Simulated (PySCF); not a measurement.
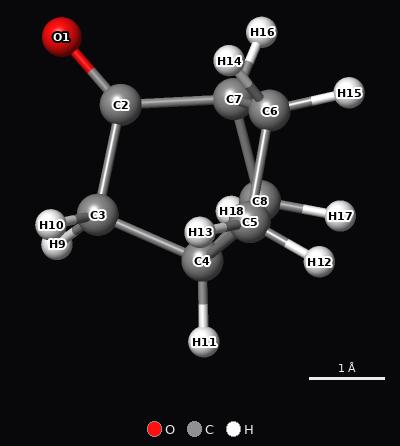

The structure as given in the input (ball-and-stick view, seen at a tilt; atoms are numbered from 1 in the order of the input).

Run report: C₇H₁₀O, excited-state calculation

- system: C₇H₁₀O
- method: TDDFT PBE0/def2-SVPD, vertical, gas phase, core orbitals frozen in the response (PySCF 2.14.0)

The geometry comes from this level: GFN2-xTB.

The program's output
```
coarse grid: 14888 points
cycle   1  E = -347.1721715689  dE =  1.288e+00  |g| = 7.505e-01  |ddm| = 7.111e+00
cycle   2  E = -346.8602607820  dE =  3.119e-01  |g| = 1.479e+00  |ddm| = 3.432e+00
cycle   3  E = -347.2872899085  dE = -4.270e-01  |g| = 1.788e-01  |ddm| = 2.661e+00
cycle   4  E = -347.2942421773  dE = -6.952e-03  |g| = 6.392e-02  |ddm| = 4.441e-01
cycle   5  E = -347.2951658489  dE = -9.237e-04  |g| = 1.046e-02  |ddm| = 2.110e-01
cycle   6  E = -347.2951874856  dE = -2.164e-05  |g| = 3.787e-03  |ddm| = 4.110e-02
cycle   7  E = -347.2951906986  dE = -3.213e-06  |g| = 7.800e-04  |ddm| = 9.124e-03
final grid: 143384 points
cycle   8  E = -347.3537837870  dE = -4.055e-05  |g| = 1.300e-02  |ddm| = 2.706e-01
cycle   9  E = -347.3536869014  dE =  9.689e-05  |g| = 2.549e-02  |ddm| = 6.124e-02
cycle  10  E = -347.3538197414  dE = -1.328e-04  |g| = 2.258e-03  |ddm| = 4.254e-02
cycle  11  E = -347.3538208404  dE = -1.099e-06  |g| = 2.240e-04  |ddm| = 3.497e-03
cycle  12  E = -347.3538208506  dE = -1.027e-08  |g| = 8.102e-05  |ddm| = 1.271e-03
cycle  13  E = -347.3538208520  dE = -1.360e-09  |g| = 2.980e-05  |ddm| = 3.328e-04
cycle  14  E = -347.3538208522  dE = -2.107e-10  |g| = 2.890e-06  |ddm| = 8.924e-05
```

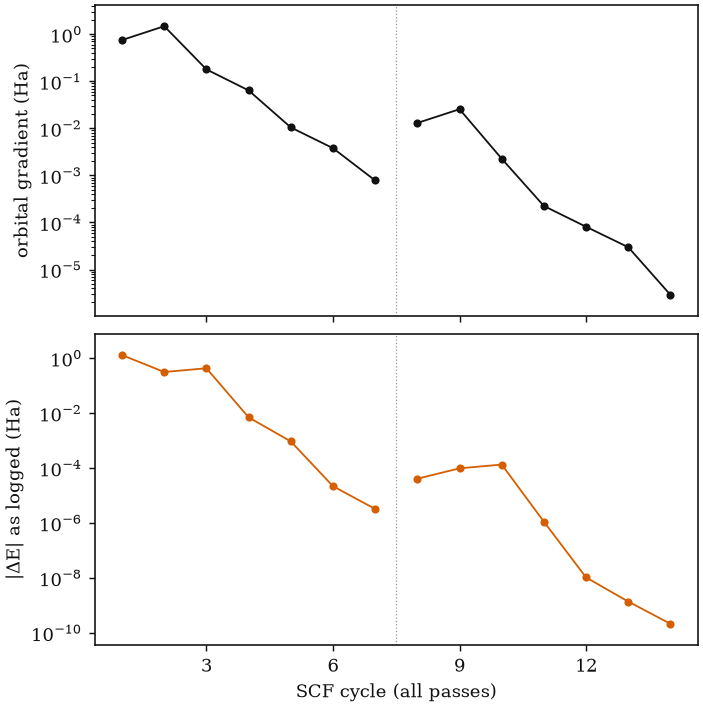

Convergence of the self-consistent field: orbital gradient and size of the energy change against the SCF cycle. The dotted line marks the change from a coarse to the final integration grid. The first 7 cycles use a coarse grid, the final grid takes over at cycle 8, and the field converges after 14 cycles in all.

```
converged SCF energy = -347.3538208522

Static polarisability (au): isotropic 76.550, principal 70.590 76.335 82.724

Singlet excitations
state   eV       nm        f      main configurations
  1   4.3133    287.4   0.00026   H->L 0.98
  2   6.4854    191.2   0.00596   H->L+1 0.95
  3   7.2294    171.5   0.02364   H->L+3 0.86
  4   7.3347    169.0   0.02240   H->L+2 0.81, H-1->L 0.11
  5   7.4189    167.1   0.00488   H->L+4 0.80, H-1->L 0.09
  6   7.4512    166.4   0.00651   H-1->L 0.50, H-2->L 0.26, H->L+4 0.11

Triplet excitations (Tamm-Dancoff, eV): 3.7506 5.9307
```

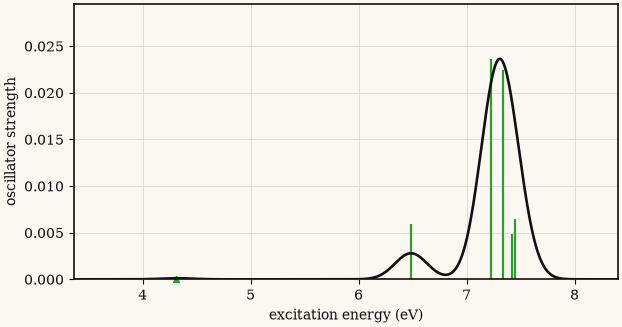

Computed excitations as sticks (degenerate states added up, dark ones marked on the axis), with a Gaussian envelope of 0.35 eV full width at half maximum, scaled to the tallest. Of the 6 states the lowest lies at 4.31 eV (f = 0.000); the strongest line is at 7.23 eV, or 171 nm (f = 0.024).

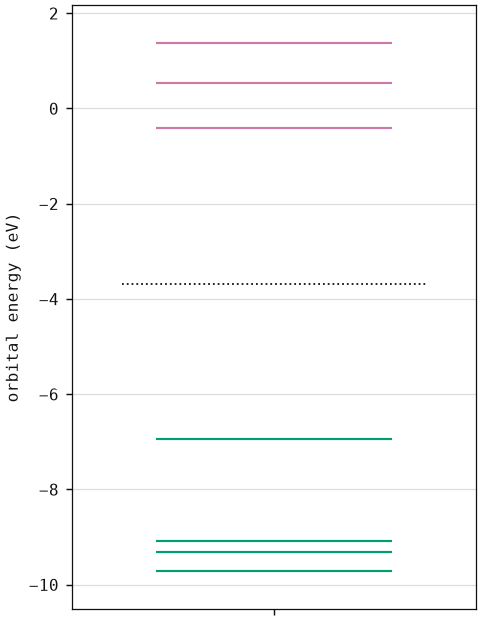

Orbital energies near the frontier; the dotted line parts filled from empty levels, and levels within 0.02 eV of each other stand side by side. Highest filled −6.93 eV, lowest empty −0.42 eV, 6.51 eV apart.

This output came from the following input.

Input
```
{"job": {"kind": "uv", "xc": "PBE0", "basis": "def2-SVPD", "nstates": 6, "ntriplets": 2}, "charge": 0, "multiplicity": 1}
O     -0.878805     1.010343     2.389344
C     -0.669844     0.643355     1.265479
C     -1.437124    -0.410187     0.487163
C     -0.610820    -0.539301    -0.793271
C      0.731548    -1.185241    -0.425124
C      1.445954    -0.077096     0.374222
C      0.440428     1.092462     0.338335
C     -0.199938     0.914371    -1.037165
H     -2.444816    -0.041931     0.284536
H     -1.530213    -1.334314     1.057162
H     -1.132222    -1.036638    -1.609869
H      1.292257    -1.444389    -1.323520
H      0.594669    -2.094525     0.158896
H      1.670817    -0.376804     1.397250
H      2.379023     0.221262    -0.103342
H      0.870431     2.060356     0.582661
H      0.515329     1.024261    -1.850258
H     -1.045434     1.580333    -1.204156
```

The first line tells a small driver script what to run in PySCF; the rest is the geometry in Å.

Command:
```bash
OMP_NUM_THREADS=1 python <driver script> task.json out
```

Key numbers

| quantity | value |
| --- | --- |
| outcome | converged |
| total energy | −347.353821 hartree |
| HOMO | −6.93 eV |
| LUMO | −0.42 eV |
| dipole moment | 3.45 D |
| mean polarisability | 76.55 a.u. |
| lowest singlet excitation | 4.31 eV |
| hardware | 1 CPU thread, shared host |
| wall time | 37 s |
| peak memory | 0.94 GiB |

Hardware: one thread of Intel Xeon Platinum 8488C. The machine was shared with other jobs.
